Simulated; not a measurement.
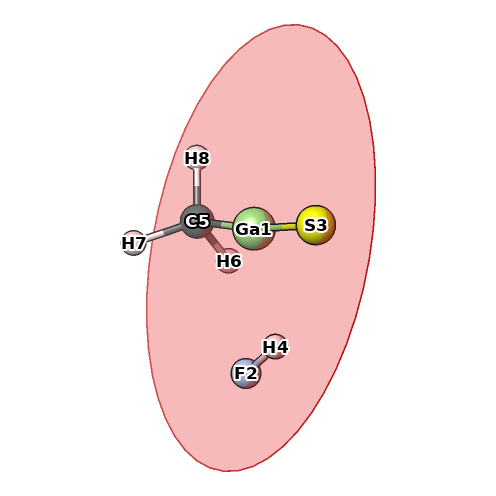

A disc through the centre of mass is drawn in. Distant atoms are faded towards the background colour. The geometry was computed by an optimisation with PBE0-D4/def2-TZVP.

### Is the plane of the disc a mirror plane of the structure?

Yes. The reflection leaves Ga1, F2, S3, H4, C5, H8 in place and moves H6 ↔ H7. The point group is Cs.

Run time: the PBE0-D4/def2-TZVP run behind this (8 atoms in its input) took 32 s of wall time on 4 threads (processor not recorded). The program was a development build.
